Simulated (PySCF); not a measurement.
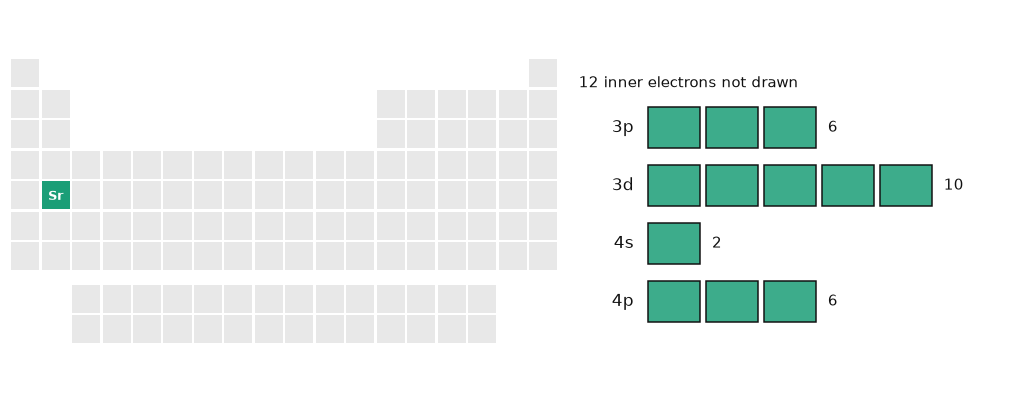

Left, the place of strontium in the periodic table; right, the outer shells of the nominal configuration: a box for each of the 2l + 1 orbitals, shaded by the share of the shell that is filled, with the electron count at the right.

Atomic calculation for Sr²⁺

Sr²⁺, configuration 1s2 2s2 2p6 3s2 3p6 3d10 4s2 4p6, multiplicity 1. Computed at this level: unrestricted r2SCAN, aug-cc-pVTZ-X2C, spin-free X2C-1e, Gaussian nucleus (PySCF).

Input:
```python
from pyscf import gto, scf, dft, mp, cc
import basis_set_exchange as bse
mol = gto.M(atom="Sr 0 0 0", charge=2, spin=0, symmetry="D2h",
            basis=gto.basis.parse(bse.get_basis("aug-cc-pVTZ-X2C", elements=["Sr"], fmt="nwchem")),
            nucmod="G")
mf = dft.UKS(mol, xc="R2SCAN").sfx2c1e()
mf.irrep_nelec = {'Ag': (6, 6), 'B1g': (1, 1), 'B2g': (1, 1), 'B3g': (1, 1), 'B1u': (3, 3), 'B2u': (3, 3), 'B3u': (3, 3)}
mf.kernel()
```

The script is an equivalent of what the driver set up; the driver started from orbitals of its own, so the log can be shorter than this script's would be, and it computed the properties (radii, ⟨L²⟩, response) afterwards. It held the occupations shell by shell, which the script's counts by irreducible representation don't always enforce.

Hardware: 1 CPU thread, shared host.

The program's output (extracts):
```
damping factor = 0
level_shift factor = 0
DIIS = <class 'pyscf.scf.diis.CDIIS'>
diis_start_cycle = 1
diis_space = 10
diis_damp = 0
SCF conv_tol = 1e-09
SCF conv_tol_grad = None
number electrons alpha = 18  beta = 18
XC functionals = R2SCAN
    J. W. Furness, A. D. Kaplan, J. Ning, J. P. Perdew, and J. Sun.,  J. Phys. Chem. Lett. 11, 8208-8215 (2020)
    J. W. Furness, A. D. Kaplan, J. Ning, J. P. Perdew, and J. Sun.,  J. Phys. Chem. Lett. 11, 9248-9248 (2020)
    J. W. Furness, A. D. Kaplan, J. Ning, J. P. Perdew, and J. Sun.,  J. Phys. Chem. Lett. 11, 8208-8215 (2020)
    J. W. Furness, A. D. Kaplan, J. Ning, J. P. Perdew, and J. Sun.,  J. Phys. Chem. Lett. 11, 9248-9248 (2020)
cycle= 1 E= -3178.65073656351  delta_E= -0.00236  |g|= 0.00831  |ddm|= 0.239
cycle= 2 E= -3178.65074739639  delta_E= -1.08e-05  |g|= 0.000839  |ddm|= 0.0101
cycle= 3 E= -3178.65074750797  delta_E= -1.12e-07  |g|= 6.73e-05  |ddm|= 0.00151
cycle= 4 E= -3178.65074750968  delta_E= -1.71e-09  |g|= 2.8e-08  |ddm|= 0.000349
cycle= 5 E= -3178.65074750968  delta_E= 9.09e-13  |g|= 8.01e-10  |ddm|= 2.65e-07
converged SCF energy = -3178.65074750968  <S^2> = 0  2S+1 = 1
```

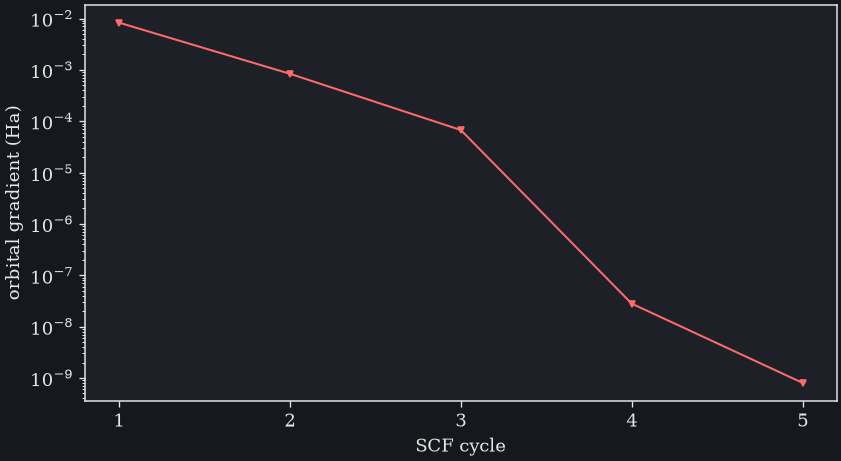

Convergence: orbital gradient against the SCF cycle. The residual falls at every step. It goes from 0.0083 to 8.0×10⁻¹⁰ in 5 steps.

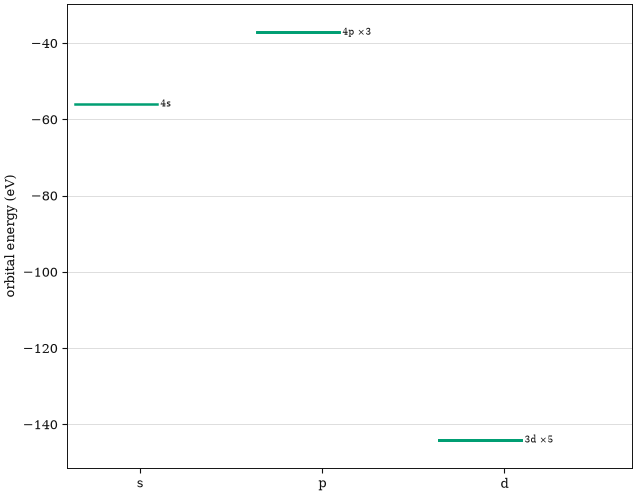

Orbital energies of the mean field, from the top down to −144.0 eV, by angular momentum; ×n counts the orbitals under one label. The highest filled orbital is 4p at −37.2 eV, the lowest empty one d at −12.1 eV.

Key numbers:

```
      quantity                    value
       outcome                converged
  total energy       −3178.6507 hartree
SCF iterations                        5
      CPU time  3.2 s (integrals apart)
```
